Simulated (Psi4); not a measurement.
## Run report: SiHClF (charge +1), excited-state calculation

The run: excited-state calculation of SiHClF, charge +1, multiplicity 2. Method and program: TDHF/heavy-aug-cc-pVTZ, UHF (Psi4 1.11).

The geometry comes from this level: GFN2-xTB.

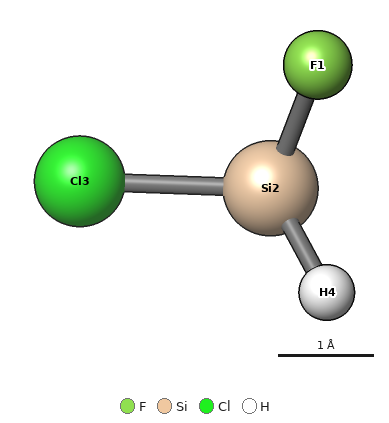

The structure (ball-and-stick view, seen at a tilt; atoms are numbered from 1 in the order of the input). Bond lengths as drawn: Cl–Si 2.01 Å, F–Si 1.62 Å and H–Si 1.45 Å.

### Input file (calc.py)
```python
import psi4

psi4.set_memory('1600 MB')
psi4.set_num_threads(1)
psi4.core.set_output_file('output.dat', False)

mol = psi4.geometry("""
1 2
F     -1.87640356    -0.64687215     2.00783401
Si    -0.38718599    -0.42180577    -0.65656644
Cl     3.27419618    -1.03299989     0.14261763
H     -1.01060663     2.10167781    -1.49388519
units bohr
symmetry c1
""")

psi4.set_options({
    'basis': 'heavy-aug-cc-pVTZ',
    'reference': 'uhf',
    'scf_type': 'df',
    'save_jk': True,
})

from psi4.driver.procrouting.response.scf_response import tdscf_excitations
E, wfn = psi4.energy("scf", return_wfn=True)
states = tdscf_excitations(wfn, states=3, tda=False)
for k, s in enumerate(states, 1):
    print(f"root {k}: {s['EXCITATION ENERGY'] * 27.211386:.4f} eV  f = {s['OSCILLATOR STRENGTH (LEN)']:.4f}  {s['SYMMETRY']}")
print('E =', round(E, 9))
```

Machine: 1 thread of Intel Xeon @ 2.50GHz (Skylake/Cascade Lake), 96 GiB of memory available, shared host.

Run as:
```bash
python calc.py
```

### What the program printed
```
qcelemental.exceptions.ValidationError: Inconsistent or unspecified chg/mult: sys chg: None, frag chg: [1.0], sys mult: None, frag mult: [2]
```

### Outcome

- outcome: refused by the program

Some settings of this run were drawn to be unusual or wrong (charge set to 1 (from 0)). The program refused the input: “qcelemental.exceptions.ValidationError: Inconsistent or unspecified chg/mult: sys chg: None, frag chg: [1.0], sys mult: None, frag mult: [2]”

Timing: the Psi4 run behind this (4 atoms in its input) lasted 1.2 s of wall time on one thread of Intel Xeon Platinum 8259CL (Skylake/Cascade Lake). The machine was shared with other jobs.
